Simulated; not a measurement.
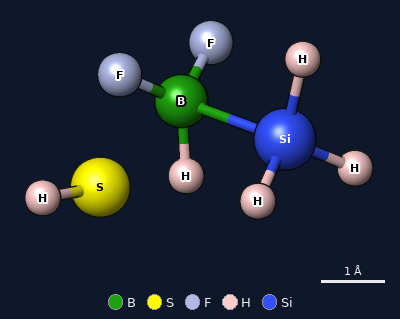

BSiH5SF2, before the constrained relaxation. A ball-and-stick model, seen at a tilt.

The reaction that was planned forms B1–Si6, S2–H5 and breaks B1–S2, H5–Si6 (atoms numbered from 1 in input order).

All numbers below come from RKS PBE0-D4/def2-SVP.

Input file:
```yaml
crystal:
  periodic: [false, false, false]
  atoms:
    - {symbol: B, position_ang: [0.127800, -0.713800, -0.118200]}
    - {symbol: S, position_ang: [1.253000, -0.518400, -2.281300]}
    - {symbol: F, position_ang: [-0.755300, -1.686200, -0.379600]}
    - {symbol: F, position_ang: [1.166000, -1.094300, 0.648000]}
    - {symbol: H, position_ang: [0.262900, 0.248700, -0.872200]}
    - {symbol: Si, position_ang: [-0.948700, 0.826500, 0.966100]}
    - {symbol: H, position_ang: [2.403700, -0.312700, -1.650500]}
    - {symbol: H, position_ang: [-0.054100, 1.917400, 1.346500]}
    - {symbol: H, position_ang: [-2.106500, 1.287500, 0.206800]}
    - {symbol: H, position_ang: [-1.348800, 0.045300, 2.134500]}
basis:
  gaussian: {orbitals: def2-SVP}
hamiltonian: {xc: pbe0, dispersion: d4}
relax: {f_tol: 0.04, max_steps: 150, escape_saddle: false, constraints: [{distance: [0, 5]}, {distance: [1, 4]}, {distance: [0, 1]}, {distance: [4, 5]}]}
```

Run as
```bash
dft run in.yaml --threads 4 --pin off --events-out ev --progress --plain --max-ram 9574MiB
```

> Predict the outcome.

H7 moves most after the best rigid fit: 0.13 Å. Largest moves by element: H 0.13 Å, S 0.10 Å, F 0.09 Å, B 0.07 Å, Si 0.05 Å. Near-neighbour distances that change, for instance: B1–H5 1.230 → 1.391 Å, Si6–H10 1.461 → 1.492 Å, S2–H7 1.328 → 1.354 Å. Bond angles that change, for instance: B1–Si6–H10 99.0° → 93.2°, F3–B1–F4 114.5° → 118.9°, B1–Si6–H8 110.9° → 114.3°. After 4 accepted moves (5 points after the start) the energy has fallen by 5.20 kcal/mol. The largest force component left free by the constraints goes from 2.1 to 0.039 eV/Å. The line search rejected the trial step at point 3 of the run, counted from 0. Cost: 11 s on 4 threads of Arm Neoverse V2 (shared host).

The structure at the end:

```xyz
10

B     0.1142   -0.7786   -0.0917
S     1.2656   -0.6141   -2.2435
F    -0.8242   -1.6881   -0.3902
F     1.1269   -1.1334    0.7139
H     0.2752    0.3155   -0.9361
Si   -0.9187    0.8315    0.9319
H     2.4005   -0.1848   -1.6433
H    -0.0398    1.9639    1.3374
H    -2.1333    1.3121    0.2177
H    -1.2663   -0.0243    2.1040
```

After the run, drawn alike:

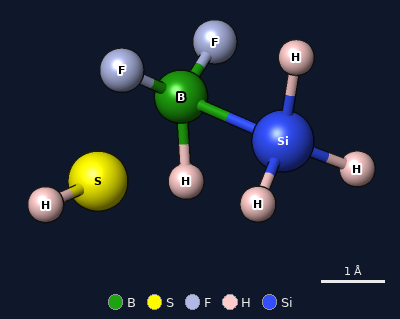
